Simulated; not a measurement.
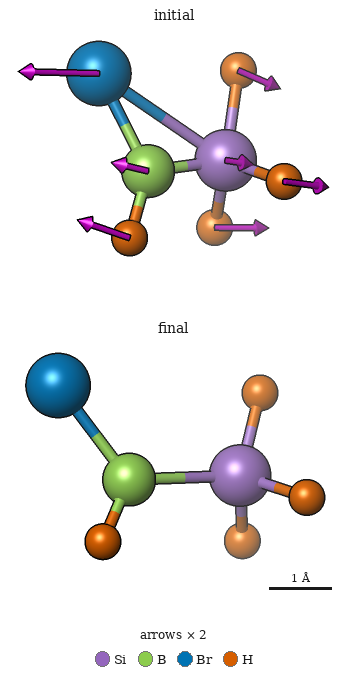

The structure of BSiH₄Br before (top) and after (bottom) a relaxation, at one scale. The purple arrows give the displacements, 2 times their true length.

Style: ball-and-stick. Shown at a tilt.

All numbers below come from an electronic-structure code, RKS PBE-D4/def2-SVP.

Input
```yaml
crystal:
  periodic: [false, false, false]
  atoms:
    - {symbol: Si, position_ang: [-0.467217, 0.347102, -0.216602]}
    - {symbol: B, position_ang: [0.524063, -0.464979, 0.443201]}
    - {symbol: Br, position_ang: [1.784960, -0.707589, -0.777018]}
    - {symbol: H, position_ang: [-1.660056, -0.607030, -0.093511]}
    - {symbol: H, position_ang: [-0.096194, 0.720391, -1.707499]}
    - {symbol: H, position_ang: [-0.457520, 1.539135, 0.744263]}
    - {symbol: H, position_ang: [0.371963, -0.827030, 1.607167]}
basis:
  gaussian: {orbitals: def2-SVP}
hamiltonian: {xc: pbe, dispersion: d4}
relax: {f_tol: 0.03, max_steps: 250}
```

Command:
```bash
dft run in.yaml --threads 2 --pin off --events-out ev --progress --plain --max-ram 4352MiB
```

Describe what moved and what it gained.

Answer. The atom that moves furthest after the best rigid fit is Br3 (0.74 Å). By element the largest moves are Br 0.74 Å, H 0.49 Å, B 0.34 Å, Si 0.26 Å. Among the contacts that change: Si1–Br3 2.549 → 3.435 Å, Si1–B2 1.441 → 2.020 Å, B2–Br3 1.771 → 1.908 Å, Si1–H5 1.581 → 1.504 Å. Among the angles between lasting bonds that change: Br3–B2–H7 134.5° → 115.3°, Si1–B2–Br3 104.6° → 122.0°, B2–Si1–H4 98.5° → 109.0°. The energy falls by 643.2 kJ/mol in 6 accepted moves (7 points after the start). The largest force component goes from 19 to 0.0071 eV/Å. The line search rejected the trial step at point 5 of the run, counted from 0.

Cost: a run of the calculation behind this (7 atoms in its input) took 18 s of wall time on 2 threads of Intel Xeon Platinum 8175M. The host was shared, so the time is rough. The program was a development build.
